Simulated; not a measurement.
**Geometry relaxation, with input and output: Al**

The run: geometry relaxation of Al (Fm-3m, 1 atom in the cell). Method and program: DFT PBE, scalar-relativistic, plane waves, PAW, no spin polarisation.

The structure was made by a generator, so it may or may not be a known phase. Figures and captions count atoms from 1; the log counts them from 0 in places.

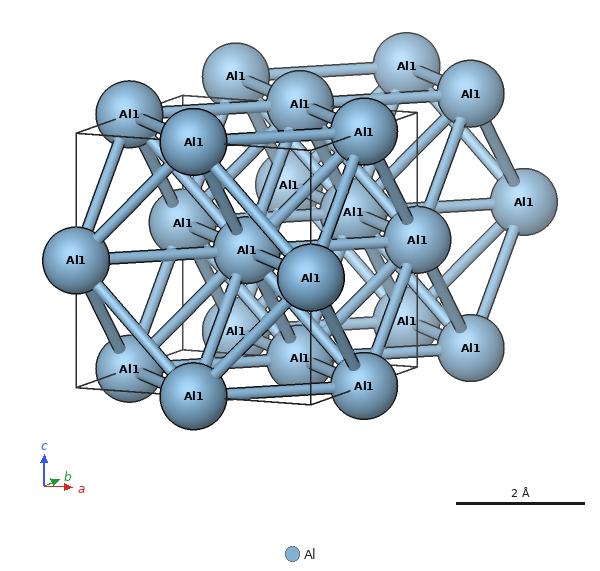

*The input geometry (ball-and-stick view of the cell 4 times as large as that of the calculation, set on its symmetry axes, repeated 1 × 2 × 1, seen at an oblique angle; atoms are numbered from 1 in the order of the input). An atom can appear more than once, as a periodic image.*

Near neighbours in the periodic cell (some may lie outside the picture): Al has 12 Al at 2.86 Å.

## Summary

| quantity | value |
| --- | --- |
| outcome | converged |
| space group (tolerance 0.01 Å) | Fm-3m (225) |
| electrons treated | 3 |
| free energy | −537.5171 eV |
| Fermi energy | 7.942 eV |
| gap on the k-point mesh | none (metallic) |
| pressure | 0.00 GPa |
| final volume | 16.51 Å³ |
| largest force (length of the vector) at the end | under 0.001 eV/Å |
| final cell | a = 2.858 Å, b = 2.858 Å, c = 2.858 Å, α = 60.00°, β = 60.00°, γ = 60.00° |
| hardware | 1 thread of Intel Xeon (Granite Rapids), 64 GiB of memory available, shared host |
| wall time | 5.3 s |
| peak memory | 0.37 GiB |

## Input file
```yaml
crystal:
  lattice:
    - [0.0, 2.0197660491, 2.0197660491]
    - [2.0197660491, 0.0, 2.0197660491]
    - [2.0197660491, 2.0197660491, 0.0]
  atoms:
    - { symbol: Al, position: [0.5, 0.5, 0.5] }
basis:
  ecutwfc: 420
kpoints:
  mp_grid: { grid: [24, 24, 24] }
hamiltonian:
  xc: pbe
scf:
  occupations: { method: fermi_dirac, width: 0.15 }
output:
  forces: true
  stress: true
  eigenvalues: true
relax:
  adjacent_minimum: "off"
  f_tol: 0.001
  max_steps: 60
  cell: { stress_tol: 0.01 }
```

Launch command:
```bash
dft run input.yaml --threads 1 --pin off --max-ram 2560MiB --backend cpu --events-out ev --progress --plain --runs-dir out
```

## Log
```
Engine: dft, x86_64-unknown-linux-gnu
Pseudopotentials: kind: paw
Pseudopotential: Al, paw, valence charge 3, recommended cutoff 420 eV (normal), Al.paw
Functional definition: PBE
  parameter kappa = 0.804
  parameter beta = 0.06672455060314922
  exchange = pbe_x(kappa = kappa, mu = beta*pi^2/3)
  correlation = pbe_c(beta = beta)
Crystal: 1 atoms, lattice volume = 16.479 Å³
Basis set: ecut = 420 eV, 331 PW (Γ), exchange–correlation on 40×40×40 points (8 copies of the dense FFT grid, shifted against one another)
Bands: 6, of which v1, the nominal top of the filled ones, is band 2 counted from 1 (1 counted from 0)
Symmetry: 48 space group operations
Space group: Fm-3m (ITA 225), of the structure as read, at distance tolerance 2.5e-5 Å
k-points: 413 of 13824
Non-local potential: Al, projectors of the file, l = 0: 2, l = 1: 2, l = 2: 1
PAW form: soft (Blöchl's): semilocal exchange-correlation on the pseudo side does not see the compensation charge
PAW one-centre angular grid: Al, 110 points (default); XC on 64 Gauss nodes
Initial density: superposition of atomic densities (neutral atoms: chi_scale 0, normalization atom), corrected by the library's trained network
Initial wavefunctions: pseudopotential atomic-orbital guess
Functional: x = pbe(κ = 0.804, μ = 0.2195149727645171), c = pbe(β = 0.06672455060314922)
SCF iter   1: F=—  HF=-537.516985 eV  |F-HF|=—  |Δ(HF+E_count)|=         —  Δρ=4.64e-4  dr2=1.02e-5  ethr=1.77e-3  ⟨swp⟩=4.7  Hψ=20646  notcnv=0
preconditioner: auto → none  [metal: Δε(μ)=0.040 eV  Ē_g=13.204 eV  σ=0.150 eV  W_gap=0.07  n_scr=0 (ndim 8)  ℏωp=15.8 eV  f_vac=0.000  D(μ)=0.42/eV (n_scr^D=0)]
SCF iter   2: F=—  HF=-537.517028 eV  |F-HF|=—  |Δ(HF+E_count)|=   4.28e-5  Δρ=2.41e-4  dr2=3.00e-6  ethr=3.40e-7  ⟨swp⟩=2.0  Hψ=6359  notcnv=0
iter 3 did not close the SCF: its close was put off for the readings that it lacked (scf_convergence_deferred on its scf_iter line)
SCF iter   3: F=-537.517038 eV  HF=-537.517038 eV  |F-HF|=1.22e-8  |Δ(HF+E_count)|=   1.03e-5  Δρ=1.62e-5  dr2=4.75e-8  ethr=9.99e-8  ⟨swp⟩=2.0  Hψ=3022  notcnv=0
iter 4 did not close the SCF: its close was put off for the readings that it lacked (scf_convergence_deferred on its scf_iter line)
SCF iter   4: F=-537.517038 eV  HF=-537.517038 eV  |F-HF|=1.43e-9  |Δ(HF+E_count)|=   9.90e-9  Δρ=6.03e-6  dr2=6.38e-9  ethr=1.58e-9  ⟨swp⟩=1.0  Hψ=2406  notcnv=0
iter 5 did not close the SCF: its close was put off for the readings that it lacked (scf_convergence_deferred on its scf_iter line)
SCF iter   5: F=-537.517038 eV  HF=-537.517038 eV  |F-HF|=5.66e-11  |Δ(HF+E_count)|=   1.27e-9  Δρ=1.02e-6  dr2=1.99e-10  ethr=2.13e-10  ⟨swp⟩=1.0  Hψ=2406  notcnv=0
SCF iter   6: F=-537.517038 eV  HF=-537.517038 eV  |F-HF|=2.73e-12  |Δ(HF+E_count)|=  4.64e-11  Δρ=2.10e-7  dr2=8.49e-12  ethr=6.62e-12  ⟨swp⟩=1.5  Hψ=7060  notcnv=0
SCF 1 converged in 6 iterations: F = -537.517038 eV  dr2 = 8.49e-12
  greatest PAW one-centre occupation: 0.446 electrons in one spin orbital (limit 2), on the Al atom at site 0 (counted from 0), in its partial waves of l = 0
relax step   1: F+E_penalty+E_count = -537.51703785 eV  Δ(F+E_penalty+E_count) = +0.000e0 eV  max|allowed force component| = 0.000e0 eV/Å  Δτ_max = 0.0000 Å  P = +0.152 GPa  Ω = 16.479 Å³  (6 SCF iters, dr2 threshold 1.00e-7 eV, accepted)
Crystal: 1 atoms, lattice volume = 16.515 Å³
Initial density: handed on by an earlier stage of this run
Initial wavefunctions: those handed on with the density
iter 1 solved again at ethr=1.68e-8 eV; its pass at ethr=3.10e-3 eV (dr2=5.05e-7 eV) is discarded
SCF iter   1: F=—  HF=-537.517013 eV  |F-HF|=—  |Δ(HF+E_count)|=         —  Δρ=5.77e-5  dr2=5.54e-7  ethr=1.68e-8  ⟨swp⟩=2.6  Hψ=23022  notcnv=0
preconditioner: auto → none  [metal: Δε(μ)=0.039 eV  Ē_g=13.185 eV  σ=0.150 eV  W_gap=0.07  n_scr=0 (ndim 8)  ℏωp=15.8 eV  f_vac=0.000  D(μ)=0.42/eV (n_scr^D=0)]
SCF iter   2: F=—  HF=-537.517037 eV  |F-HF|=—  |Δ(HF+E_count)|=   2.32e-5  Δρ=2.82e-5  dr2=1.33e-7  ethr=1.68e-8  ⟨swp⟩=1.0  Hψ=2478  notcnv=0
SCF iter   3: F=-537.517036 eV  HF=-537.517036 eV  |F-HF|=3.18e-11  |Δ(HF+E_count)|=   1.63e-7  Δρ=5.21e-7  dr2=2.16e-11  ethr=1.93e-9  ⟨swp⟩=3.5  Hψ=7749  notcnv=0
SCF 2 converged in 3 iterations: F = -537.517036 eV  dr2 = 2.16e-11
relax step   2: F+E_penalty+E_count = -537.51703647 eV  Δ(F+E_penalty+E_count) = +1.386e-6 eV  max|allowed force component| = 0.000e0 eV/Å  Δτ_max = 0.0000 Å  P = -0.019 GPa  Ω = 16.515 Å³  energy of the carried Pulay correction = -1.632e-5 eV  (3 SCF iters, dr2 threshold 5.78e-8 eV, accepted)
Crystal: 1 atoms, lattice volume = 16.511 Å³
iter 1 solved again at ethr=2.04e-10 eV; its pass at ethr=3.10e-3 eV (dr2=6.11e-9 eV) is discarded
SCF iter   1: F=—  HF=-537.517015 eV  |F-HF|=—  |Δ(HF+E_count)|=         —  Δρ=6.24e-6  dr2=6.73e-9  ethr=2.04e-10  ⟨swp⟩=2.5  Hψ=23063  notcnv=0
preconditioner: auto → none  [metal: Δε(μ)=0.040 eV  Ē_g=13.187 eV  σ=0.150 eV  W_gap=0.07  n_scr=0 (ndim 8)  ℏωp=15.8 eV  f_vac=0.000  D(μ)=0.42/eV (n_scr^D=0)]
SCF iter   2: F=—  HF=-537.517038 eV  |F-HF|=—  |Δ(HF+E_count)|=   2.36e-5  Δρ=3.17e-6  dr2=1.67e-9  ethr=2.04e-10  ⟨swp⟩=2.0  Hψ=3124  notcnv=0
SCF iter   3: F=-537.517038 eV  HF=-537.517038 eV  |F-HF|=6.03e-12  |Δ(HF+E_count)|=   1.99e-9  Δρ=2.26e-7  dr2=2.56e-12  ethr=2.94e-11  ⟨swp⟩=3.0  Hψ=5026  notcnv=0
SCF 3 converged in 3 iterations: F = -537.517038 eV  dr2 = 2.56e-12
relax step   3: F+E_penalty+E_count = -537.51703850 eV  Δ(F+E_penalty+E_count) = -2.029e-6 eV  max|allowed force component| = 0.000e0 eV/Å  Δτ_max = 0.0000 Å  P = -0.000 GPa  Ω = 16.511 Å³  energy of the carried Pulay correction = -1.453e-5 eV  (3 SCF iters, dr2 threshold 8.81e-10 eV, accepted)
Initial wavefunctions: pseudopotential atomic-orbital guess (no wavefunctions were taken with the density)
iter 1 solved again at ethr=4.18e-9 eV; its pass at ethr=3.10e-3 eV (dr2=1.25e-7 eV) is discarded
SCF iter   1: F=—  HF=-537.517029 eV  |F-HF|=—  |Δ(HF+E_count)|=         —  Δρ=1.90e-6  dr2=8.15e-11  ethr=4.18e-9  ⟨swp⟩=3.1  Hψ=28541  notcnv=0
SCF iter   2: F=—  HF=-537.517053 eV  |F-HF|=—  |Δ(HF+E_count)|=   2.36e-5  Δρ=8.05e-7  dr2=1.06e-11  ethr=2.72e-12  ⟨swp⟩=2.0  Hψ=3212  notcnv=0
SCF iter   3: F=—  HF=-537.517053 eV  |F-HF|=—  |Δ(HF+E_count)|=  1.02e-10  Δρ=2.86e-7  dr2=1.27e-12  ethr=3.52e-13 (applied; sched 1.00e-12)  ⟨swp⟩=2.0  Hψ=3109  notcnv=0
SCF iter   4: F=-537.517053 eV  HF=-537.517053 eV  |F-HF|=3.41e-13  |Δ(HF+E_count)|=  1.47e-11  Δρ=1.68e-8  dr2=2.05e-14  ethr=1.00e-12  ⟨swp⟩=4.4  Hψ=7384  notcnv=0
SCF 4 converged in 4 iterations: F = -537.517053 eV  dr2 = 2.05e-14
relax step   4: F+E_penalty+E_count = -537.51705275 eV  Δ(F+E_penalty+E_count) = -1.425e-5 eV  max|allowed force component| = 0.000e0 eV/Å  Δτ_max = 0.0000 Å  P = +0.001 GPa  Ω = 16.511 Å³  stress off target by 1.16e-3 GPa  SCF on the basis re-selected at this cell (its energy is not comparable with the rows above)  (4 SCF iters)
```

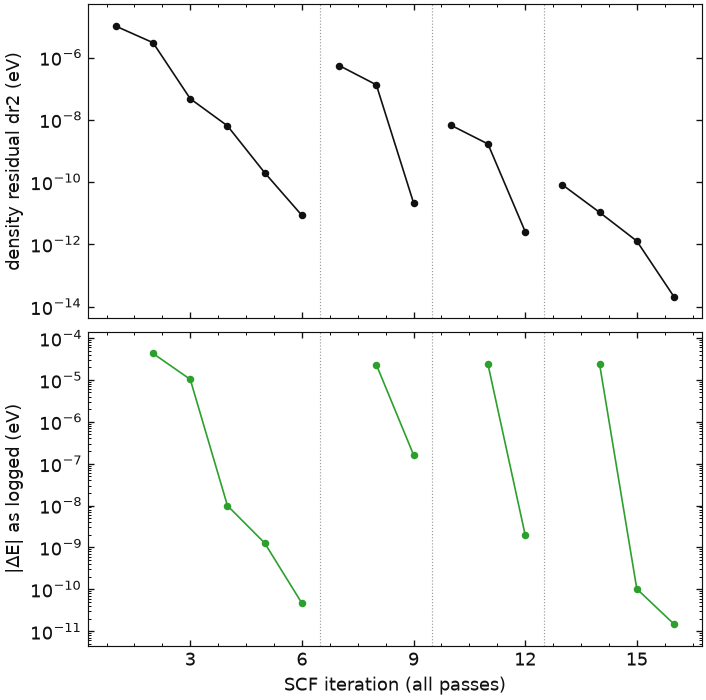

*Convergence of the self-consistent field: density residual dr2 and size of the energy change against the SCF iteration. The dotted lines part the SCF passes of the relaxation: geometry steps, rejected trials and re-solves on a re-selected basis.*

The passes take 6, 3, 3 and 4 iterations.

```
basis re-selected at this cell: Δ(F+E_penalty+E_count) = -1.425e-5 eV, ΔP = +0.001 GPa vs the last step (what re-selecting the basis moved, of the pressure what is left beyond the Pulay correction that the steps carried, after the strain that the cell walked since its last selection, with what the two solves' SCF thresholds leave and, on support functions, any second-order correction that the steps lacked; it is no measure of the basis error at this ecutwfc). This SCF's stress stands 1.16e-3 GPa from its target on what of the cell is left free (relax.cell.stress_tol is 1.00e-2 GPa) and its largest allowed force component is 0.00e0 eV/Å (relax.f_tol is 1.00e-3 eV/Å): within both
SCF converged after 4 iterations
Free energy (F): -537.517053 eV
Harris-Foulkes:  -537.517053 eV  (|F-HF|=3.41e-13)
Internal energy: -537.486127 eV  (E = F + TS)
E sigma→0 (E₀):  -537.501590 eV
Entropy (-TS):   -0.030926 eV (-30.926 meV/atom)
Fermi energy:    7.942142 eV
--- Per-component energies (eV) ---
  E_band       = 10.568741
  E_kinetic    = 22.769699
  E_local      = 9.887797  (includes V_loc(G=0)·N_el)
  E_nonlocal   = 10.311195
  E_hartree    = 0.103424
  E_xc         = -39.725849
  E_vxc        = -28.949397  (∫ρ·V_xc dr)
  E_paw        = -467.333933  (= ΣΔE_a)
  E_vpaw       = -3.657399  (= ΣTr[D̂ρ^β])
  E_aug_tail   = -0.000002  (compensation charges beyond the density's cutoff)
  E_ewald      = -73.498458
  E_smearing   = -0.030926  (= −TS)
  E_closure    = 0.000000  (closes the sum)
  Σ components = -537.517053   (vs F -537.517053, Δ=0.00e0)
--- Forces (eV/Å), atoms counted from 1 ---
  atom   1  Al     0.00000000    -0.00000000    -0.00000000
  max |Σ_I F_I| component: 1.97e-30 eV/Å
--- Stress (GPa, compression-positive) ---
        0.001158       0.000000       0.000000
        0.000000       0.001158       0.000000
        0.000000       0.000000       0.001158
  P = ⅓ Tr σ = 0.0012 GPa (0.012 kbar)
--- Band table (eV; the first three rows and the last of 413) ---
  k-point 0: bands = ["-3.1854", "20.4552", "20.4552", "20.4552", "22.0439", "22.0439"]
  k-point 1: bands = ["-3.1382", "19.4926", "20.2760", "20.2760", "22.2960", "22.2960"]
  k-point 2: bands = ["-2.9968", "17.8986", "19.9191", "19.9191", "22.6875", "22.8644"]
  k-point 412: bands = ["7.0925", "7.0925", "8.1034", "9.0416", "23.6801", "23.6801"]
--- Relaxed structure (3 steps of the walk, 3 accepted, 1 SCFs on fresh bases) ---
  F+E_penalty+E_count = -537.51705275 eV   max|allowed force component| = 0.000e0 eV/Å   (the final SCF, on the basis selected at the relaxed cell)
  cell:  # Å, volume = 16.5111 Å³
    - [-4.58583482960603e-34, 2.0210747012478105, 2.0210747012478105]
    - [2.0210747012478105, -1.881406411755686e-33, 2.0210747012478105]
    - [2.0210747012478105, 2.0210747012478105, -6.075634035317885e-34]
  atoms:
    - { symbol: Al, position: [0.49999999999999994, 0.49999999999999994, 0.49999999999999994] }
```

## Trajectory as extended XYZ (Å, eV, eV/Å), 4 frames, from step=1 to step=4
```
1
Lattice="0.0000 2.0198 2.0198 2.0198 0.0000 2.0198 2.0198 2.0198 0.0000" Properties=species:S:1:pos:R:3:forces:R:3 step=1 energy=-537.51704 pressure_GPa=0.15
Al    2.0198    2.0198    2.0198    0.0000   0.0000   0.0000
1
Lattice="0.0000 2.0212 2.0212 2.0212 0.0000 2.0212 2.0212 2.0212 0.0000" Properties=species:S:1:pos:R:3:forces:R:3 step=2 energy=-537.51704 pressure_GPa=-0.02
Al    2.0212    2.0212    2.0212    0.0000   0.0000   0.0000
1
Lattice="0.0000 2.0211 2.0211 2.0211 0.0000 2.0211 2.0211 2.0211 0.0000" Properties=species:S:1:pos:R:3:forces:R:3 step=3 energy=-537.51704 pressure_GPa=-0.00
Al    2.0211    2.0211    2.0211    0.0000   0.0000   0.0000
1
Lattice="0.0000 2.0211 2.0211 2.0211 0.0000 2.0211 2.0211 2.0211 0.0000" Properties=species:S:1:pos:R:3:forces:R:3 step=4 energy=-537.51705 pressure_GPa=0.00
Al    2.0211    2.0211    2.0211    0.0000   0.0000   0.0000
```

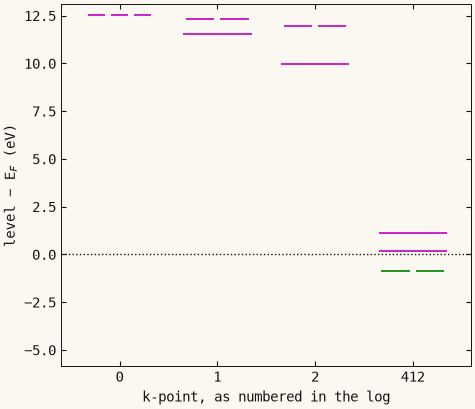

*Kohn–Sham levels near the Fermi level (dotted) at the few k-points that the log prints; levels within 0.02 eV of each other stand side by side.*

The system is metallic on the full mesh.
